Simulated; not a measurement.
## WSi2N4/WSi2N4 (MoSi2N4 type bilayer): the gap up the ladder of methods

Which level of theory is worth its cost for the gap of WSi2N4/WSi2N4 (MoSi2N4 type bilayer)?

Main program and level: unnamed code; density functionals, hybrids and G0W0, plane waves, PAW.

## Step 1: Starting point

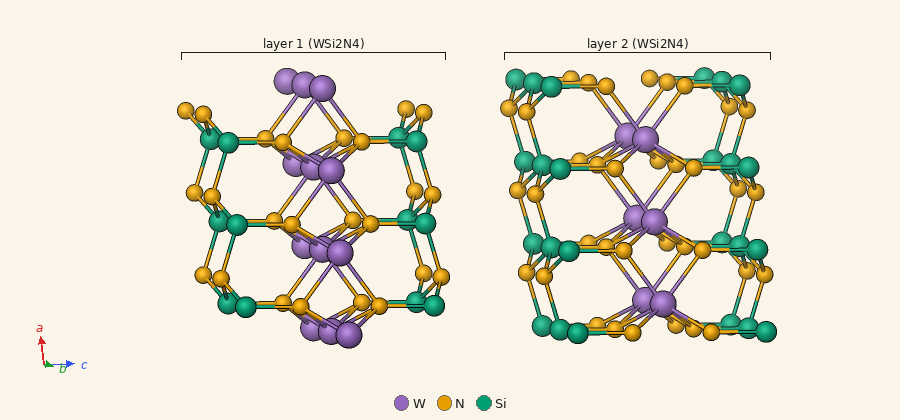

The starting structure, seen from the side, with the c axis across the page (tungsten purple, nitrogen orange, silicon teal). 3×2×1 cells are drawn. Bonds to atoms that aren't drawn are left out. Some periodic images of atoms are drawn too.

The cell holds 14 atoms: 2 W, 8 N and 4 Si. Its edges and angles: a = 2.882 Å, b = 2.882 Å, c = 57.600 Å, α = 90.0°, β = 90.0°, γ = 120.0°. It derives from N4Si2W1. Regions: layer 1 (WSi2N4), 7 atoms (1 W, 4 N and 2 Si); layer 2 (WSi2N4), 7 atoms (1 W, 4 N and 2 Si). Vacuum lies along c.

As a file:

```cif
data_structure
_symmetry_space_group_name_H-M 'P 1'
_symmetry_Int_Tables_number 1
_cell_length_a 2.8823
_cell_length_b 2.8823
_cell_length_c 57.6000
_cell_angle_alpha 90.000
_cell_angle_beta 90.000
_cell_angle_gamma 120.000
_cell_volume 414.41
loop_
_atom_site_label
_atom_site_type_symbol
_atom_site_fract_x
_atom_site_fract_y
_atom_site_fract_z
_atom_site_occupancy
W1 W 0.00000 0.00000 0.41134 1
N2 N 0.33333 0.66667 0.43290 1
N3 N 0.33333 0.66667 0.38976 1
Si4 Si 0.33333 0.66667 0.46300 1
Si5 Si 0.33333 0.66667 0.35964 1
N6 N 0.66667 0.33333 0.47176 1
N7 N 0.66667 0.33333 0.35082 1
W8 W 0.33333 0.66667 0.58866 1
N9 N 0.00000 0.00000 0.61024 1
N10 N 0.00000 0.00000 0.56710 1
Si11 Si 0.00000 0.00000 0.64036 1
Si12 Si 0.00000 0.00000 0.53700 1
N13 N 0.66667 0.33333 0.64918 1
N14 N 0.66667 0.33333 0.52824 1
```

The structure was relaxed with PBEsol-D3(BJ). At the settings of the band run the largest force is still 0.09 eV/Å. The runs that relaxed it are not among those shown. Spin-orbit coupling is left out unless a step names it. The Coulomb interaction is cut off across the vacuum.

## Step 2: PBEsol on the 9×9×1 mesh

The cheap functional maps the bands first; the places of the edges decide which points the dearer methods must see.

This step: DFT, PBEsol, plane waves, PAW; PAW set soft_1.

Contents of input.yaml:

```yaml
crystal:
  lattice:
    - [2.8823017228, 0.0, 0.0]
    - [-1.4411508614, 2.4961465133, 0.0]
    - [0.0, 0.0, 57.6]
  atoms:
    - { symbol: W, position: [0.0, 0.0, 0.4113375034] }
    - { symbol: "N", position: [0.3333333333, 0.6666666667, 0.4328991526] }
    - { symbol: "N", position: [0.3333333333, 0.6666666667, 0.3897601813] }
    - { symbol: Si, position: [0.3333333333, 0.6666666667, 0.4630005138] }
    - { symbol: Si, position: [0.3333333333, 0.6666666667, 0.3596381681] }
    - { symbol: "N", position: [0.6666666667, 0.3333333333, 0.4717574588] }
    - { symbol: "N", position: [0.6666666667, 0.3333333333, 0.3508165489] }
    - { symbol: W, position: [0.3333333333, 0.6666666667, 0.5886624966] }
    - { symbol: "N", position: [0.0, 0.0, 0.6102398187] }
    - { symbol: "N", position: [0.0, 0.0, 0.5671008474] }
    - { symbol: Si, position: [0.0, 0.0, 0.6403618319] }
    - { symbol: Si, position: [0.0, 0.0, 0.5369994862] }
    - { symbol: "N", position: [0.6666666667, 0.3333333333, 0.6491834511] }
    - { symbol: "N", position: [0.6666666667, 0.3333333333, 0.5282425412] }
  periodic: [true, true, false]
kpoints:
  mp_grid: { grid: [9, 9, 1] }
  band_path:
    path:
      - [0, 0, 0]
      - [0.5, 0, 0]
      - [0.3333333333333, 0.3333333333333, 0]
      - [0, 0, 0]
    npoints: 10
hamiltonian:
  xc: pbesol
  pseudopotentials: { kind: paw, paw: { folder: soft_1 }, xc_functional: pbe }
scf:
  occupations: { method: fermi_dirac, width: 0.02 }
  n_extra_bands: 8
output:
  eigenvalues: true
  forces: true
  stress: true
  write_density: true
  write_potential: true
  elf: true
  volumetric_format: npy
```

The run is started by

```sh
> dft run input.yaml --threads 3 --pin off --max-ram 92160MiB --backend cuda --events-out ev --progress --plain --runs-dir out --devices 1 --max-vram 13GiB
```

Numbers of over 12 decimals in the logs are rounded to 6 here.

Output:

```text
scf.n_extra_bands = 8 over 42 filled bands (N_el = 84.0): the run solves 50 bands
GPUs: using 1 of 1 available (devices: 1).
Engine: dft, x86_64-unknown-linux-gnu
Pseudopotentials: kind: paw
Pseudopotential: W, paw, valence charge 14, recommended cutoff 420 eV (normal), soft_1/W.paw
Pseudopotential: N, paw, valence charge 5, recommended cutoff 420 eV (normal), soft_1/N.paw
Pseudopotential: Si, paw, valence charge 4, recommended cutoff 420 eV (normal), soft_1/Si.paw
Functional definition: PBEsol
  exchange = pbesol_x
  correlation = pbesol_c
device memory: the entry about to start is reckoned to put 5.8 GiB on a device that reports 38.9 GiB free (of which the cap on the GPU budget leaves the run 13.0 GiB)
GPU FFT provider: cuFFT
GPU libraries: cuBLAS 13.8.2, cuFFT 12.4.0, cuSOLVER 12.3.4
Crystal: 14 atoms, lattice volume = 414.412 Å³
Basis set: ecut = 420 eV, 8101 PW (Γ), exchange–correlation on 40×40×800 points (8 copies of the dense FFT grid, shifted against one another)
Bands: 50, of which v1, the nominal top of the filled ones, is band 42 counted from 1 (41 counted from 0)
Symmetry: 12 space group operations
Space group: P-3m1 (ITA 164), of the structure as read, at distance tolerance 7.5e-5 Å
k-points: 12 of 81
Non-local potential: W, projectors of the file, l = 0: 3, l = 1: 2, l = 2: 2, l = 3: 1
Non-local potential: N, projectors of the file, l = 0: 2, l = 1: 2, l = 2: 1
Non-local potential: Si, projectors of the file, l = 0: 2, l = 1: 2, l = 2: 1
PAW form: soft (Blöchl's): semilocal exchange-correlation on the pseudo side does not see the compensation charge
PAW frozen core: W, regenerated for the run's functional, and the local potential with it (the file was generated under x = pbe(κ = 0.804, μ = 0.219515), c = pbe(β = 0.066725))
PAW frozen core: N, regenerated for the run's functional, and the local potential with it (the file was generated under x = pbe(κ = 0.804, μ = 0.219515), c = pbe(β = 0.066725))
PAW frozen core: Si, regenerated for the run's functional, and the local potential with it (the file was generated under x = pbe(κ = 0.804, μ = 0.219515), c = pbe(β = 0.066725))
PAW one-centre angular grid: W, 590 points (default); XC on 64 Gauss nodes
PAW one-centre angular grid: N, 110 points (default); XC on 64 Gauss nodes
PAW one-centre angular grid: Si, 110 points (default); XC on 64 Gauss nodes
Initial density: superposition of atomic densities (neutral atoms: chi_scale 0, normalization atom)
Initial wavefunctions: pseudopotential atomic-orbital guess
GPU buffer pool allocated for 160000 grid points (all kernels)
GPU transforms: local potential and band sums: pruned to the plane-wave sphere, on 20×20×400
Functional: x = pbesol(κ = 0.804, μ = 0.123457), c = pbesol(β = 0.046)
SCF iter   1: F=—  HF=-26058.092773 eV  |F-HF|=—  |Δ(HF+E_count)|=         —  Δρ=1.03e-1  dr2=4.74e1  ethr=3.10e-3  ⟨swp⟩=14.6  Hψ=4865  notcnv=0
preconditioner: auto → Resta (q_TF=auto, 2.091 Å⁻¹)  ε∞=2.3  [insulator: Δε(μ)=2.394 eV  Ē_g=12.983 eV  σ=0.020 eV  W_gap=1.00  n_scr=38 (ndim 8)  ℏωp=15.0 eV  f_vac=0.639  D(μ)=0.00/eV (n_scr^D=0)  ε∞_Penn≈2.3  vacuum switching on, ρ_ref=1.2e-2 e/Å³]
SCF iter   2: F=—  HF=-26045.522434 eV  |F-HF|=—  |Δ(HF+E_count)|=    1.26e1  Δρ=4.14e-2  dr2=7.40e0  ethr=3.10e-3  ⟨swp⟩=6.2  Hψ=2351  notcnv=0  defer=30
SCF iter   3: F=—  HF=-26044.287452 eV  |F-HF|=—  |Δ(HF+E_count)|=    1.23e0  Δρ=1.80e-2  dr2=9.35e-1  ethr=3.10e-3  ⟨swp⟩=5.2  Hψ=1572  notcnv=0  defer=30
SCF iter   4: F=—  HF=-26044.121555 eV  |F-HF|=—  |Δ(HF+E_count)|=   1.66e-1  Δρ=7.46e-3  dr2=1.56e-1  ethr=1.11e-3  ⟨swp⟩=3.8  Hψ=1145  notcnv=0  defer=30
SCF iter   5: F=—  HF=-26044.106412 eV  |F-HF|=—  |Δ(HF+E_count)|=   1.51e-2  Δρ=1.07e-3  dr2=9.13e-3  ethr=1.86e-4  ⟨swp⟩=3.8  Hψ=1353  notcnv=0  defer=30
SCF iter   6: F=—  HF=-26044.106501 eV  |F-HF|=—  |Δ(HF+E_count)|=   8.88e-5  Δρ=5.32e-4  dr2=1.54e-3  ethr=1.09e-5  ⟨swp⟩=5.1  Hψ=1535  notcnv=0  defer=30
SCF iter   7: F=—  HF=-26044.106957 eV  |F-HF|=—  |Δ(HF+E_count)|=   4.56e-4  Δρ=3.38e-4  dr2=1.94e-3  ethr=1.84e-6  ⟨swp⟩=4.2  Hψ=1501  notcnv=0  defer=30
SCF iter   8: F=—  HF=-26044.106835 eV  |F-HF|=—  |Δ(HF+E_count)|=   1.22e-4  Δρ=1.14e-4  dr2=1.08e-4  ethr=1.84e-6  ⟨swp⟩=3.1  Hψ=918  notcnv=0  defer=30
SCF iter   9: F=—  HF=-26044.106758 eV  |F-HF|=—  |Δ(HF+E_count)|=   7.76e-5  Δρ=4.50e-5  dr2=1.10e-5  ethr=1.28e-7  ⟨swp⟩=3.2  Hψ=1408  notcnv=0  defer=30
SCF iter  10: F=—  HF=-26044.106925 eV  |F-HF|=—  |Δ(HF+E_count)|=   1.68e-4  Δρ=1.19e-5  dr2=9.18e-7  ethr=1.31e-8  ⟨swp⟩=3.3  Hψ=1404  notcnv=0  defer=30
SCF iter  11: F=—  HF=-26044.106925 eV  |F-HF|=—  |Δ(HF+E_count)|=   3.27e-7  Δρ=5.02e-6  dr2=1.03e-7  ethr=1.19e-10  ⟨swp⟩=34.1  Hψ=9816  notcnv=0
SCF iter  12: F=-26044.106925 eV  HF=-26044.106925 eV  |F-HF|=4.10e-9  |Δ(HF+E_count)|=   5.00e-8  Δρ=1.66e-6  dr2=1.39e-8  ethr=1.19e-10  ⟨swp⟩=16.3  Hψ=7530  notcnv=0
SCF 1 converged in 12 iterations: F = -26044.106925 eV  dr2 = 1.39e-8
  Residual-converged pass: ⟨swp⟩=1.1  Hψ=659  notcnv=0  max |occ|·‖R‖ = 7.0e-9 eV (tolerance 1.0e-8 eV)  dr2=1.39e-8  dr2_onsite=4.88e-10  max |Δocc| = 0.0e0
[...]
device memory: the entry about to start is reckoned to put 4.1 GiB on a device that reports 42.4 GiB free (of which the cap on the GPU budget leaves the run 13.0 GiB)
NSCF: frozen V_eff on 31 k-points
WARN: The output density's exchange-correlation potential varies sharply where the density is thin. Do not read a vacuum level from v_tot or v_xc, or from such a field of the output density. On a cell that repeats whose density bears no net charge and no dipole along the vacuum's axis use v_es (v_loc + v_h of the components); under efield.dipole_correction with no amplitude use v_es + v_field, which holds any externa [...]
SCF converged after 12 iterations
Free energy (F): -26044.106925 eV
Harris-Foulkes:  -26044.106925 eV  (|F-HF|=4.10e-9)
Internal energy: -26044.106925 eV  (E = F + TS)
E sigma→0 (E₀):  -26044.106925 eV
Fermi energy:    -4.127058 eV
--- Per-component energies (eV) ---
  E_band       = -1730.950551
  E_kinetic    = 2076.781955
  E_local      = -711969.683150  (includes V_loc(G=0)·N_el)
  E_nonlocal   = 320.516805
  E_hartree    = 354804.771222
  E_xc         = -1237.734363
  E_vxc        = -1267.845033  (∫ρ·V_xc dr)
  E_paw        = -19881.959417  (= ΣΔE_a)
  E_vpaw       = -500.256018  (= ΣTr[D̂ρ^β])
  E_aug_tail   = 0.007234  (compensation charges beyond the density's cutoff)
  E_ewald      = 349842.398041
  E_core_change = 0.794749  (= ΣΔE_core)
  E_smearing   = -0.000000  (= −TS)
  E_closure    = -0.000000  (closes the sum)
  Σ components = -26044.106925   (vs F -26044.106925, Δ=0.00e0)
--- Forces (eV/Å), atoms counted from 1 ---
  atom   1  W      0.00000000     0.00000000    -0.02594879
  atom   2  N      0.00000000    -0.00000000     0.01173699
  atom   3  N      0.00000000    -0.00000000    -0.02200115
  atom   4  Si     0.00000000    -0.00000000     0.00625518
  atom   5  Si     0.00000000    -0.00000000    -0.08606519
  atom   6  N      0.00000000     0.00000000     0.00598651
  atom   7  N      0.00000000     0.00000000    -0.03766811
  atom   8  W     -0.00000000    -0.00000000     0.02594879
  atom   9  N     -0.00000000     0.00000000     0.02200115
  atom  10  N      0.00000000     0.00000000    -0.01173699
  atom  11  Si     0.00000000     0.00000000     0.08606519
  atom  12  Si    -0.00000000     0.00000000    -0.00625518
  atom  13  N      0.00000000    -0.00000000     0.03766811
  atom  14  N     -0.00000000    -0.00000000    -0.00598651
  max |Σ_I F_I| component: 4.63e-17 eV/Å
--- 2D stress c σ (N/m, compression-positive) ---
        7.231407      -0.000000       0.000000
       -0.000000       7.231407       0.000000
        0.000000       0.000000       0.000000
  P = ½ c Tr σ = 7.2314 N/m
--- Band table (eV; the first three rows and the last of 12) ---
  k-point 0: bands = [... 38 lower, -8.0370, -7.6761, -5.2124, -5.1405, -2.2194, -2.2194, -2.2193, -2.2193, ... 4 higher]
  k-point 1: bands = [... 38 lower, -7.7732, -7.5678, -5.4901, -5.4603, -2.4612, -2.3780, -2.2165, -2.2160, ... 4 higher]
  k-point 2: bands = [... 38 lower, -7.9016, -7.6517, -6.3021, -6.2921, -2.2887, -2.2094, -2.1174, -2.1166, ... 4 higher]
  k-point 11: bands = [... 38 lower, -7.8306, -7.6055, -5.5413, -5.5130, -3.0863, -3.0863, -0.4147, -0.4147, ... 4 higher]
```

It took 13 s on 1 × NVIDIA H100 80GB HBM3 (shared by 6 runs) with 3 threads of AMD EPYC 7R13 (Zen 3), shared host; peak memory 1.1 GiB.

Reading the cycles: dr2 is the Hartree energy of the density residual (eV), the measure of convergence; HF is the Harris–Foulkes estimate of the energy, which meets the free energy F at convergence.

This step gave:

- filled bands: 42
- gap: 2.054 eV
- valence top at: Γ
- conduction bottom at: K
- least direct gap: 2.427 eV
- cell height: 57.60 Å
- thickness between outer atoms: 17.19 Å
- ionisation potential (top face): 5.140 eV
- electron affinity (top face): 3.086 eV

The gap is indirect, with the least direct gap 0.37 eV higher.

## Step 3: PBEsol+SOC on the 9×9×1 mesh

Spin-orbit coupling can split or shift the edges; a non-collinear run measures by how much.

This step: DFT, PBEsol with spin-orbit coupling, plane waves, PAW; PAW set soft_1.

input.yaml, as its differences from that of step 2:

```diff
@@ -24,14 +24,13 @@
   band_path:
-    path:
-      - [0, 0, 0]
-      - [0.5, 0, 0]
-      - [0.3333333333333, 0.3333333333333, 0]
-      - [0, 0, 0]
-    npoints: 10
+    path: [[0.0, 0.0, 0.0], [0.5, 0.0, 0.0], [0.3333333333, 0.3333333333, 0.0]]
+    npoints: 1
 hamiltonian:
   xc: pbesol
-  pseudopotentials: { kind: paw, paw: { folder: soft_1 }, xc_functional: pbe }
+  pseudopotentials: { kind: paw_fr, paw: { folder: soft_1 }, xc_functional: pbe }
 scf:
-  occupations: { method: fermi_dirac, width: 0.02 }
-  n_extra_bands: 8
+  occupations: { method: fixed }
+  n_extra_bands: 16
+magnetization:
+  noncollinear: true
+  spin_orbit: true
 output:
```

Output:

```text
[...]
GPUs: using 1 of 1 available (devices: 1).
[...]
non-collinear run that drives no moment, with spin-orbit: no starting moment large enough to seed its density (crystal.atoms[].spin), no starting occupations that ask for one, no magnetisation constraint and no magnetic field, so the semilocal B_xc is pinned to zero
[...]
GPU FFT provider: cuFFT
GPU libraries: cuBLAS 13.8.2, cuFFT 12.4.0, cuSOLVER 12.3.4
Crystal: 14 atoms, lattice volume = 414.412 Å³
Basis set: ecut = 420 eV, 8101 PW (Γ), exchange–correlation on 40×40×800 points (8 copies of the dense FFT grid, shifted against one another)
Bands: 100, of which v1, the nominal top of the filled ones, is band 84 counted from 1 (83 counted from 0)
Symmetry: 12 space group operations + 12 with time reversal
[...]
k-points: 12 of 81
[...]
atom  12  Si     0.00000000     0.00000000    -0.00327587
  atom  13  N     -0.00000000    -0.00000000     0.03825168
  atom  14  N      0.00000000    -0.00000000    -0.00649765
  max |Σ_I F_I| component: 1.85e-17 eV/Å
--- 2D stress c σ (N/m, compression-positive) ---
        7.030409       0.000000       0.000000
        0.000000       7.030409       0.000000
        0.000000       0.000000       0.000000
  P = ½ c Tr σ = 7.0304 N/m
--- Band table (eV; the first three rows and the last of 12) ---
  k-point 0: bands = [... 80 lower, -5.2117, -5.2117, -5.1405, -5.1405, -2.4026, -2.4026, -2.4025, -2.4025, ... 12 higher]
  k-point 1: bands = [... 80 lower, -5.4863, -5.4863, -5.4568, -5.4568, -2.5495, -2.5495, -2.4895, -2.4895, ... 12 higher]
  k-point 2: bands = [... 80 lower, -6.2907, -6.2907, -6.2810, -6.2810, -2.3936, -2.3936, -2.3417, -2.3417, ... 12 higher]
  k-point 11: bands = [... 80 lower, -5.7193, -5.7193, -5.3211, -5.3211, -3.1001, -3.1001, -3.0921, -3.0921, ... 12 higher]
  ° read free of the cell's end (the report's vacuum.weakly_bound_levels)
[key lines of the parts left out:]
SCF converged after 11 iterations
Magnetization: |M| = 0.0000 μB,  M = (+0.0000, +0.0000, +0.0000) μB
Free energy (F): -26092.369005 eV
Fermi energy:    -5.140496 eV
```

Wall time 13 s (1 × NVIDIA H100 80GB HBM3 (shared by 6 runs) with 3 threads); peak memory 1.4 GiB.

This step gave:

* gap: 2.040 eV
* valence top at: Γ
* conduction bottom at: K
* least direct gap: 2.221 eV
* cell height: 57.60 Å
* thickness between outer atoms: 17.19 Å
* ionisation potential (top face): 5.140 eV
* electron affinity (top face): 3.100 eV

The gap stands −0.01 eV against PBEsol.

(Continued in part 2 of 2.)

[Paths, hosts, dates, memory and timing lines, banners, echoed tables and standing remarks are left out of the program output.]

[Logs are printed without paths, hosts, clocks, repeated set-up lines and the standing remarks that a program may print on its own settings, such as how far it seeks lower states.]

[Runs of the session that timed out or met a known fault of the program may be left out.]

[Cells called generated may have been cut or substituted from an entry of the Crystallography Open Database or the Materials Project.]

[Hosts, paths, dates, database ids (printed as entryN), source tags and the programs' standing remarks are cut or masked in the printed files.]
